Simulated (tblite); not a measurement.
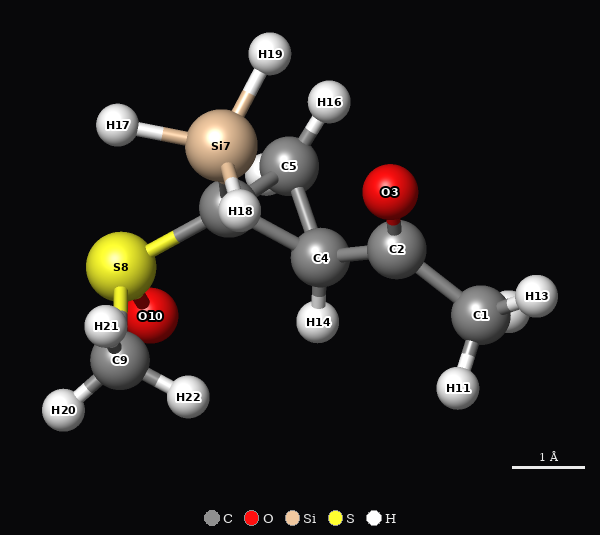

Fig. 1: The structure (ball-and-stick view, seen at a tilt; atoms are numbered from 1 in the order of the input). Bond lengths as drawn: C–C 1.46 to 1.52 Å, C–H 1.08 to 1.09 Å, C–O 1.22 Å, C–S 1.83 to 1.85 Å, C–Si 1.89 Å, H–Si 1.45 to 1.48 Å and O–S 1.47 Å.

## Frequency calculation, with input and output: C₆H₁₂O₂SSi

System: C₆H₁₂O₂SSi.
Method: GFN2-xTB harmonic vibrations, gas phase (tblite 0.8.0).

It belongs to a series of runs on one base structure; here: H on C replaced by SOCH3.

### The input
```
{"job": {"kind": "ir", "xc": "GFN2-xTB", "basis": "xTB"}, "charge": 0, "multiplicity": 1}
C      2.325223    -1.146798     1.439251
C      1.532615    -0.115689     0.687713
O      1.622118     1.075972     0.926346
C      0.619055    -0.598042    -0.349301
C      0.738225     0.036886    -1.720067
C     -0.376383     0.428697    -0.827961
Si    -0.369089     2.150058    -0.036659
S     -1.994063    -0.270229    -1.313742
C     -2.618229    -0.451847     0.413618
O     -1.704206    -1.635342    -1.772078
H      1.646392    -1.741197     2.049682
H      2.822823    -1.817947     0.742585
H      3.057506    -0.666351     2.082947
H      0.340292    -1.644890    -0.335295
H      0.521767    -0.617397    -2.553977
H      1.547989     0.732366    -1.886175
H     -1.627614     2.706832    -0.587198
H     -0.578433     2.093064     1.406699
H      0.713158     2.968069    -0.557431
H     -3.568518    -0.973707     0.362903
H     -2.750255     0.538770     0.831596
H     -1.910785    -1.031894     0.995695
```

The first line tells a small driver script what to run in tblite; the rest is the geometry in Å.

Run as:
```bash
OMP_NUM_THREADS=1 python <driver script> task.json out
```

### The program's output
```
mode    cm-1     km/mol
  1      56.7      5.78
  2      83.4      6.36
  3      91.0      2.91
  4     106.5      0.21
  5     133.7     29.27
  6     148.7      6.23
  7     164.9      8.08
  8     204.6      0.23
  9     245.4      0.91
 10     281.7      0.76
 11     305.8      6.28
 12     334.9     16.99
 13     352.3      4.53
 14     379.6     23.32
 15     395.8      1.77
 16     495.9      6.75
 17     569.2     41.52
 18     585.6     16.14
 19     600.0     36.45
 20     632.4     73.54
 21     670.9     61.35
 22     728.5    172.48
 23     785.4     62.06
 24     835.1      6.24
 25     854.9    280.93
 26     877.4     40.34
 27     884.3     36.89
 28     895.0    138.85
 29     942.6      6.90
 30     951.9      7.59
 31     981.6     21.28
 32     999.4     38.65
 33    1012.1     15.29
 34    1057.3      7.46
 35    1070.3     29.02
 36    1100.8     34.57
 37    1116.4    283.15
 38    1175.5     64.76
 39    1275.6    140.07
 40    1281.1      5.20
 41    1367.2     28.43
 42    1380.3     58.51
 43    1435.5      4.22
 44    1446.8     18.74
 45    1448.0     15.75
 46    1451.6      9.86
 47    1452.6      8.87
 48    1689.3    256.04
 49    2124.4    383.25
 50    2295.3    194.45
 51    2354.4    283.74
 52    3013.5      4.46
 53    3033.2      2.78
 54    3046.1      6.71
 55    3050.9      0.49
 56    3054.7      8.48
 57    3060.8      7.14
 58    3066.3     10.20
 59    3077.7     10.38
 60    3084.1     20.92
```

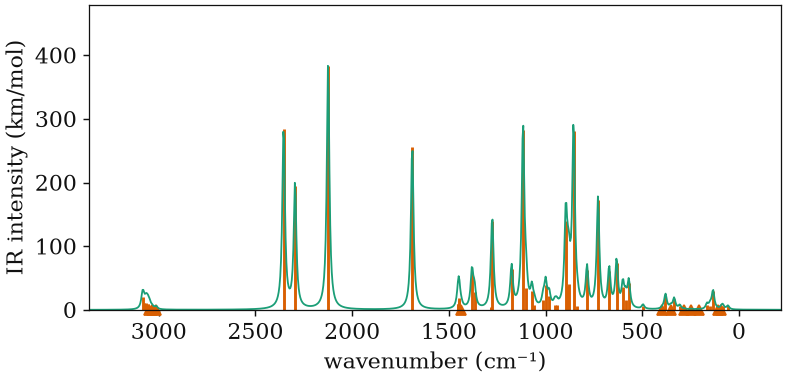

Fig. 2: Harmonic infrared spectrum, unscaled: sticks (degenerate modes added up, dark ones marked on the axis) with a Lorentzian envelope of 16 cm⁻¹ full width, scaled to the tallest stick. 60 modes from 57 to 3084 cm⁻¹, none imaginary. The strongest line is at 2124 cm⁻¹ (383 km/mol).

### Summary

| quantity | value |
| --- | --- |
| outcome | converged |
| total energy | −871.6901 eV |
| zero-point energy | 102.3530 kcal/mol |
| hardware | 1 CPU thread, shared host |
| wall time | 2.1 s |
| peak memory | 0.18 GiB |

Hardware: one thread of Arm Neoverse N1. The machine was shared with other jobs.
